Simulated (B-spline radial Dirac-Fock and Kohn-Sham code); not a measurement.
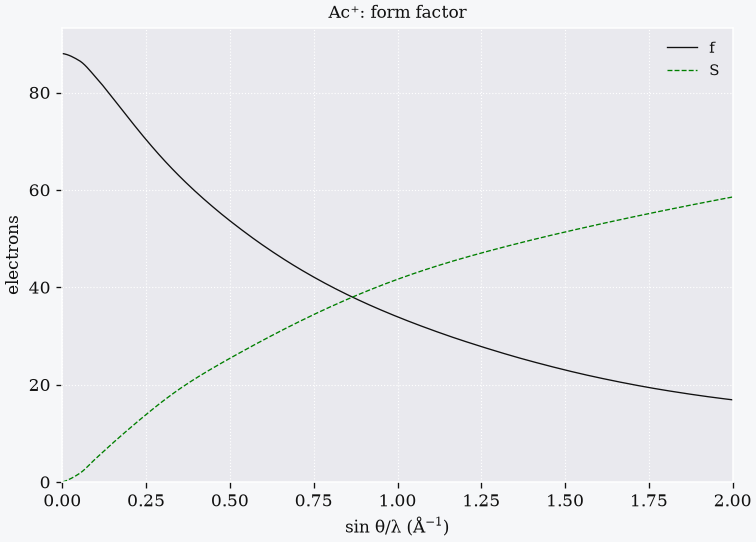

The X-ray form factor f and the incoherent scattering function S against sin θ/λ. System: actinium in charge state +1 (Ac⁺) ([Rn] 5f1 7s1), which is not the ground configuration. The calculation used the spherical Dirac–Fock density (average of configuration), S by Waller and Hartree (a B-spline radial code).

Q: What is f at sin θ/λ = 1.00 Å⁻¹?

A: 33.9 electrons.
